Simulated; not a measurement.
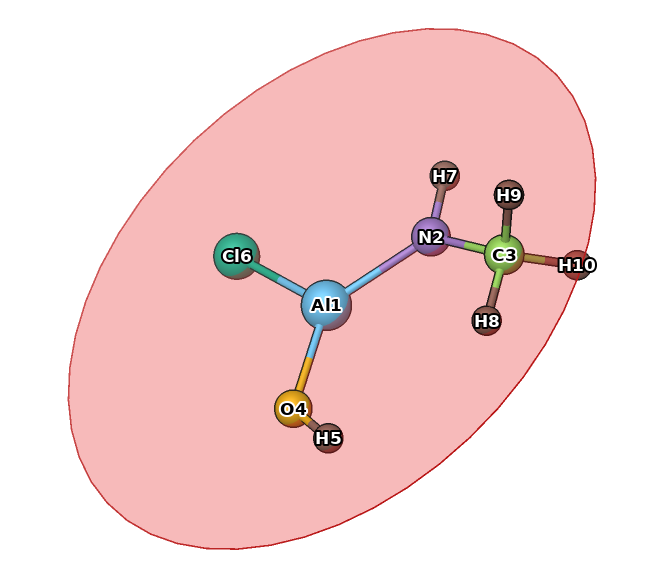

A disc through the centre of mass is drawn in. Distant atoms are faded towards the background colour. The computed structure is the end point of a PBE0-D4/def2-TZVP optimisation.

Q: Is the plane of the disc a mirror plane of the structure?

A: Yes. The reflection leaves Al1, N2, C3, O4, H5, Cl6, H7, H8 in place and moves H9 ↔ H10. The point group is Cs.

Time and hardware: the PBE0-D4/def2-TZVP run behind this (10 atoms in its input) took 4.3 min of wall time on 4 threads of AMD EPYC. The host was shared, so the time is rough. The program was a development build.
